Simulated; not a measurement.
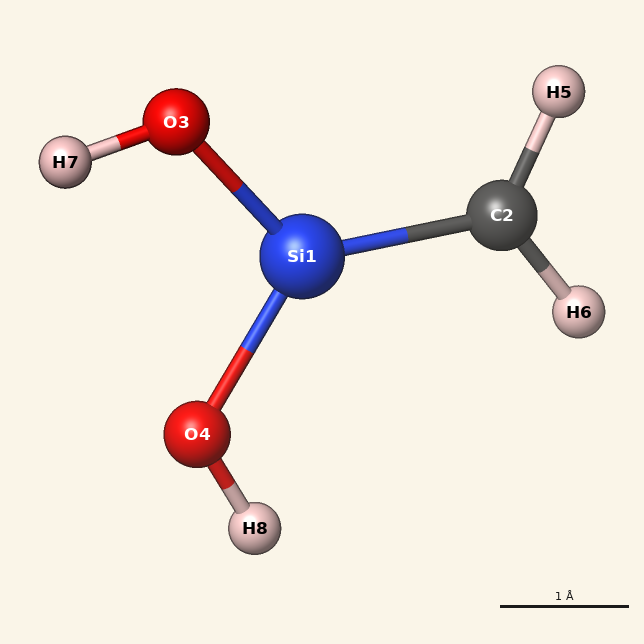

Orthographic view with a scale bar. The computed structure is the end point of a PBE0-D4/def2-TZVP optimisation.

Reconstruct the coordinates (Å) as seen: x to the right, y up, z towards the viewer, origin at the mean of the atomic positions.

```xyz
8
CH4O2Si
Si  -0.21   0.07   0.10
C    1.36   0.39  -0.40
O   -1.21   1.13   0.83
O   -1.04  -1.33  -0.02
H    1.80   1.37  -0.26
H    1.96  -0.37  -0.88
H   -2.08   0.81   1.07
H   -0.59  -2.07  -0.43
```

The PBE0-D4/def2-TZVP relaxation behind this (8 atoms in its input) needed 12 s (wall time) on 4 threads of Arm Neoverse V2. The host was shared, so the time is rough. The program was a development build.
